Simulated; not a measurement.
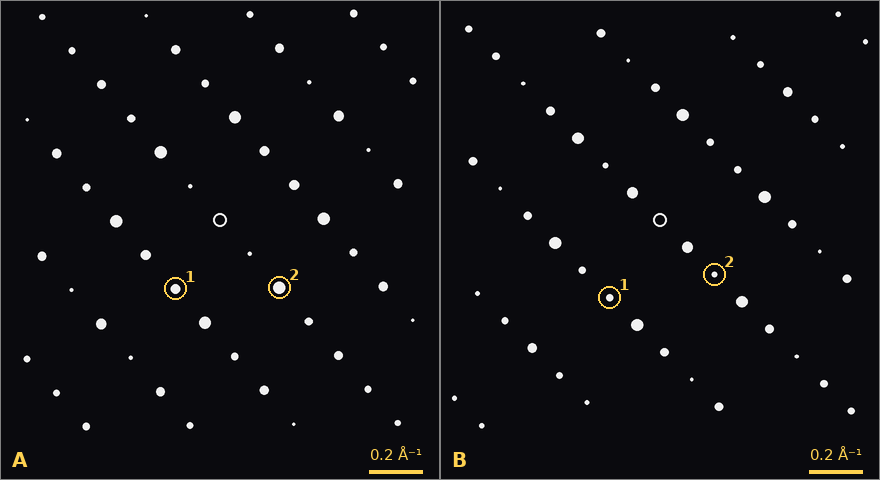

Kinematic electron diffraction patterns (200 kV, B = 0.5 Å², same scale) along [100] of the run's own cell, for the start and the end of one relaxation of Lu2Be with DFT, PAW plane waves, pbe. k mesh 9×9×9. The start is a generated model structure, and the relaxation ends in the nearest stationary point of its symmetry, not necessarily the ground state. Spot 1 is 0 -1 -1 and spot 2 is 0 0 -2 in both.

Start structure:

```
Lu Be
1.0
     0.00000    2.92291    0.00000
     2.92291    0.00000    0.00000
     1.46146    1.46146   -6.84563
Lu Be
2 1
Direct
  0.32400 0.32400 0.35200
  0.67600 0.67600 0.64800
  0.00000 0.00000 0.00000
```

**Which pattern belongs to the start structure, and which to the relaxed one?**

B is the start: its cell gives d(1) = 2.858 Å, d(2) = 3.423 Å and an angle of 77.9°. A is the relaxed structure, with d(1) = 3.222 Å (+12.7 %), d(2) = 2.940 Å (-14.1 %) and 74.1°.

**Name reflections whose intensity changes strongly on relaxation.**

0 0 1 goes from 66 to 0.55 % of the strongest spot; 0 1 -3 goes from 0.1 to 36 % of the strongest spot; 0 0 2 goes from 4.7 to 100 % of the strongest spot.

**Summarise the relaxation behind the change.**

The volume changed by +12.8 % to 22.00 Å³ an atom; with the mean shift removed, the atoms moved by up to 0.45 Å relative to the cell; the space group stayed I4/mmm (No. 139); the free energy fell by 810 meV an atom. Relaxed cell: a = 3.350 Å, b = 3.350 Å, c = 6.339 Å, α = 74.68°, β = 74.68°, γ = 90.00°.

Timing: the run behind this (3 atoms in its input) took 87 s on 2 threads (processor not recorded). Command: `dft run input.yaml --threads 2 --pin off --max-ram 3584MiB --backend cpu --events-out ev --progress --plain --runs-dir out`. The program was a development build.
